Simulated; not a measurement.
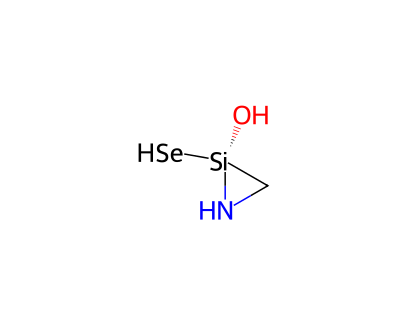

2D structure.

**Transcribe the drawing into SMILES.**

O[Si@]1([SeH])CN1

**Give the formula, hydrogens included.**

CH5NOSeSi.

**An optimisation with PBE0-D4/def2-TZVP gave a structure of which point group?**

C1.

The parts below concern this one geometry. Atoms keep their numbers from picture to picture. Computed geometry: PBE0-D4/def2-TZVP optimisation. No frequency run is at hand to confirm it as a minimum.

Geometry

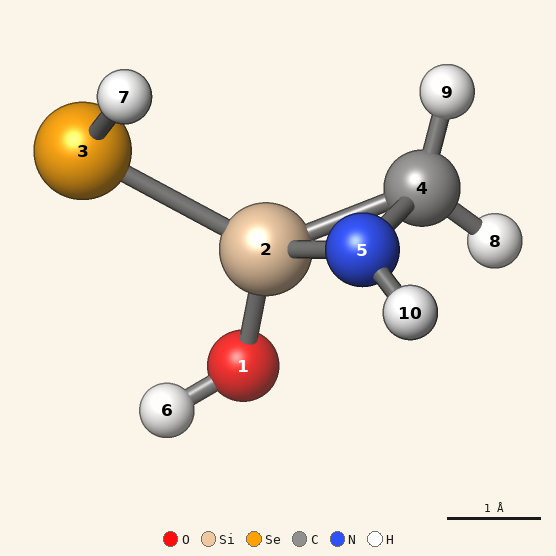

Atoms carry their numbers in the input. No frequency run is at hand to confirm it as a minimum.

**What is the geometry at Se3?**

Se3 has 2 neighbours (Si2 at 2.26, H7 at 1.47 Å); the arrangement is bent.

**How are the neighbours of atom 1 arranged?**

O1 has 2 neighbours (Si2 at 1.64, H6 at 0.96 Å); the arrangement is bent.

**What is the dihedral angle O1–Si2–C4–N5?**

115° in size, that is anticlinal.

Dipole moment

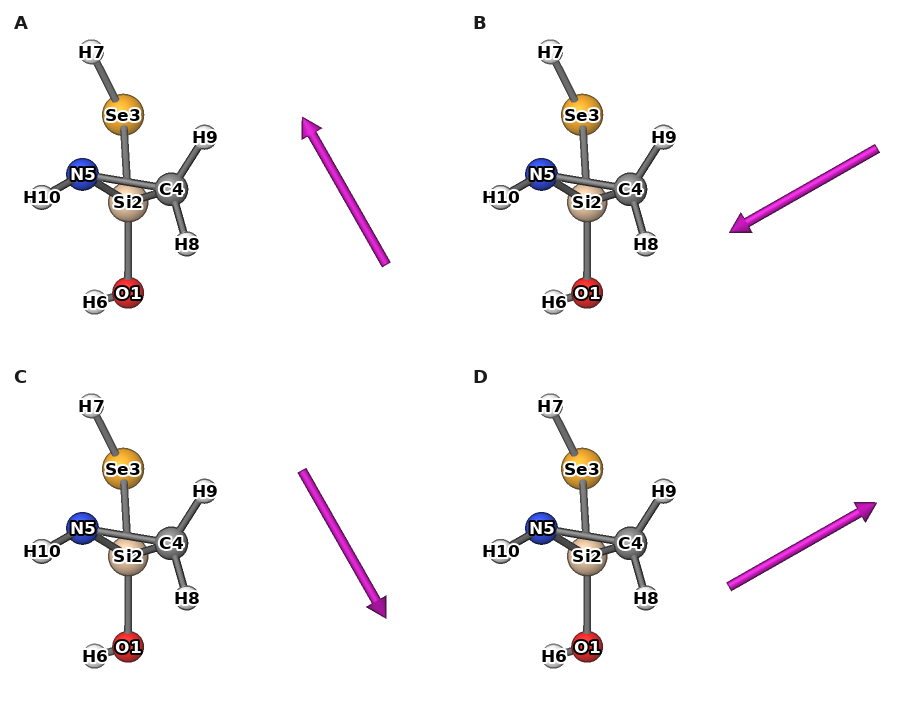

The same molecule four times, each with an arrow. No frequency run is at hand to confirm it as a minimum. Method: RKS PBE-D4/def2-TZVPP.

**Which arrow points along the dipole moment, from the negative to the positive end?**

B. The dipole moment is 1.22 D; it points from the side of H9 to the side of H6 (the outermost atoms at the two ends).

Levels of theory compared

No frequency run is at hand to confirm it as a minimum. Program: an electronic-structure code.

Tabulate HOMO energy (eV) at these levels: B3LYP-D4/def2-TZVPP; PBE-D4/def2-TZVPP; PBE0-D4/def2-TZVPP; r2SCAN-D4/def2-TZVPP; ωB97M-V/def2-TZVPP; ωB97X-V/def2-TZVPP.

| level | HOMO energy (eV) |
| --- | --- |
| B3LYP-D4/def2-TZVPP | −6.53 |
| PBE-D4/def2-TZVPP | −5.46 |
| PBE0-D4/def2-TZVPP | −6.76 |
| r2SCAN-D4/def2-TZVPP | −5.71 |
| ωB97M-V/def2-TZVPP | −8.99 |
| ωB97X-V/def2-TZVPP | −9.11 |

Charges

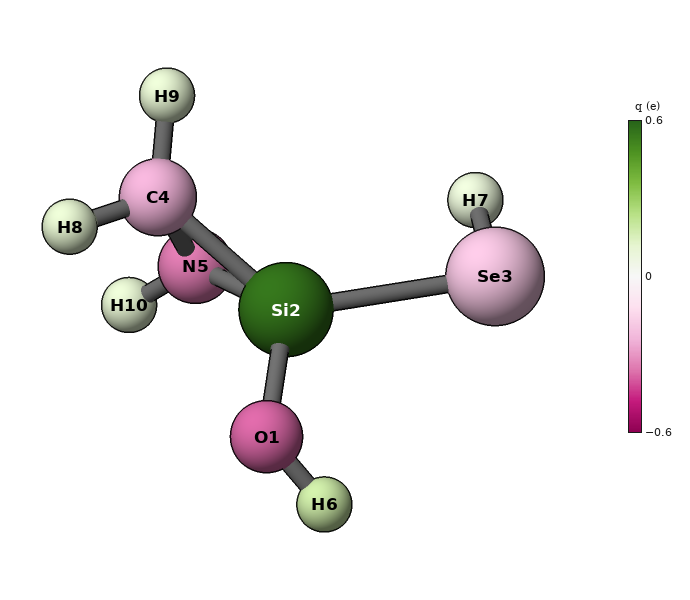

Atoms are coloured by their Mulliken charges. No frequency run is at hand to confirm it as a minimum. Method: RKS ωB97M-V/def2-TZVPP.

**Which atom carries the highest charge (most positive or least negative)?**

Si2 (0.56 e).

**And the lowest?**

O1 (−0.38 e).

List the Mulliken charges.

| atom | value (e) |
| --- | --- |
| O1 | −0.38 |
| Si2 | 0.56 |
| Se3 | −0.19 |
| C4 | −0.25 |
| N5 | −0.35 |
| H6 | 0.18 |
| H7 | 0.09 |
| H8 | 0.12 |
| H9 | 0.11 |
| H10 | 0.11 |

Mulliken values depend strongly on the basis set and can even reverse the polarity of a bond.

Wall-clock times with 10 atoms in the input: PBE-D4/def2-TZVPP single point, 2.9 s; PBE0-D4/def2-TZVPP single point, 4.2 s; B3LYP-D4/def2-TZVPP single point, 6.5 s; r2SCAN-D4/def2-TZVPP single point, 6.5 s; wB97X-V/def2-TZVPP single point, 10 s; wB97M-V/def2-TZVPP single point, 15 s; PBE0-D4/def2-TZVP relaxation, 78 s. They ran on 4 threads of Arm Neoverse V1. Launch command: `dft run in.yaml --threads 4 --pin off --events-out ev --progress --plain --max-ram 10444MiB`. Each time covers all that its run computed. The hosts were shared, and the program was a development build.
